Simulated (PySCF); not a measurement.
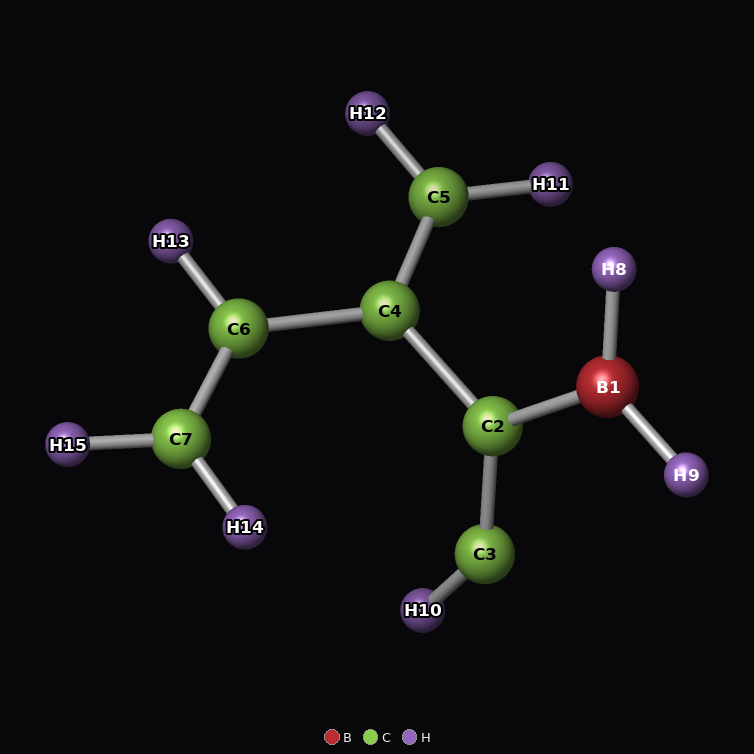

Charge 0, doublet. The computed structure is the end point of a GFN2-xTB optimisation. No frequency run is at hand to confirm it as a minimum. Level of theory: UKS B3LYP, pcH-1 on B C H, non-relativistic (PySCF 2.14.0). Fermi-contact and spin-dipolar terms alone, no spin-orbit part.

Question. Which nucleus has the largest dipolar (anisotropic) hyperfine coupling?

Answer. 13C at C3: principal values −82.8, −58.9, 141.7 MHz.

List the isotropic and dipolar parts for the nuclei with the largest dipolar parts, one of each equivalent set.

| atom | isotope | a_iso (MHz) | dipolar part (MHz) |
| --- | --- | --- | --- |
| C3 | 13C | 327.6 | −82.8, −58.9, 141.7 |
| H10 | 1H | 62.1 | −32.1, −8.0, 40.1 |
| C2 | 13C | 14.6 | −17.9, 4.4, 13.5 |
| C4 | 13C | 79.5 | −9.1, −6.9, 16.0 |
| B1 | 11B | 53.9 | −6.1, −2.5, 8.7 |
| H9 | 1H | −1.1 | −4.7, −3.0, 7.7 |
| H14 | 1H | 1.3 | −3.6, −2.6, 6.2 |
| H8 | 1H | 12.7 | −2.5, −1.0, 3.5 |

The geometry is semi-empirical. Around B such bond lengths and angles can be off by a tenth of an ångström or more and by several degrees, and values that hang on the shape move with them.

Cost: the PySCF run behind this (15 atoms in its input) took 53 s on one thread of Arm Neoverse V1, with a peak memory of 1 GiB. The host was shared with other jobs, which can slow a run.
